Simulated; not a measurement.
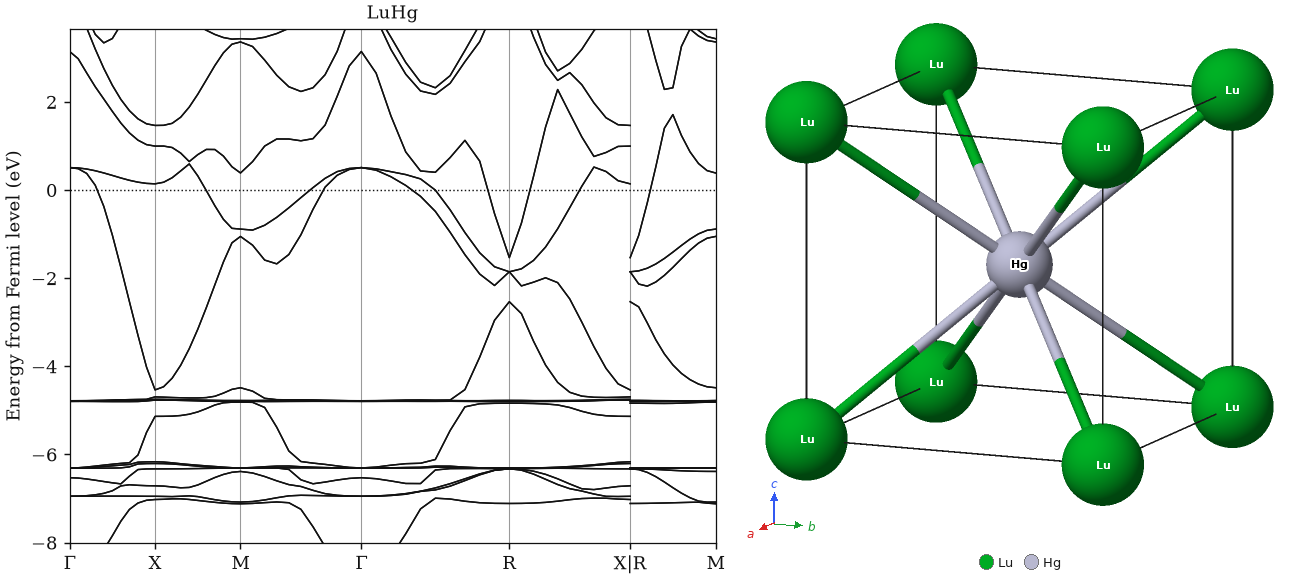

Band structure, beside the structure. Energies are counted from the Fermi level.

This input was run:

```
crystal:
  lattice:
    - [3.6069977059, 0.0, 0.0]
    - [0.0, 3.6069977059, 0.0]
    - [0.0, 0.0, 3.6069977059]
  atoms:
    - { symbol: Lu, position: [0.0, 0.0, 0.0] }
    - { symbol: Hg, position: [0.5, 0.5, 0.5] }
basis:
  ecutwfc: 420
  ecutrho_ratio: 4
kpoints:
  mp_grid: { grid: [8, 8, 8] }
  band_path:
    path:
      - [[0.0, 0.0, 0.0], [0.0, 0.5, 0.0], [0.5, 0.5, 0.0], [0.0, 0.0, 0.0], [0.5, 0.5, 0.5], [0.0, 0.5, 0.0]]
      - [[0.5, 0.5, 0.5], [0.5, 0.5, 0.0]]
    npoints: 10
hamiltonian:
  xc: pbesol
scf:
  occupations: { method: gaussian, width: 0.05 }
output:
  forces: true
  stress: true
  eigenvalues: true
  populations: true
  hubbard: { sites: [{ species: Lu, l: f }] }
  eigenstates:
    nscf_kmesh: { grid: [14, 14, 14] }
    de_dk: true
    e_range: [-2.5, 2.5]
  write_density: true
  write_potential: true
  elf: true
  volumetric_format: npy
magnetization:
  noncollinear: true
  spin_orbit: true
```

Command:
```bash
dft run input.yaml --threads 4 --pin off --max-ram 9216MiB --backend cpu --events-out ev --progress --plain --runs-dir out
```

Is there a gap at the Fermi level?

Answer. A metal: 6 spinor bands cross the Fermi level along this path (the two partners of a degenerate pair count as two).

On which lines of the path do bands cross the Fermi level?

Answer. Bands cross the Fermi level on every line of the path.

Run time: the PBEsol single point with spin-orbit coupling behind this (2 atoms in its input) needed 39 s of wall time on 4 threads of Arm Neoverse V1, with a peak memory of 0.74 GiB. The host was shared, and the program was a development build.
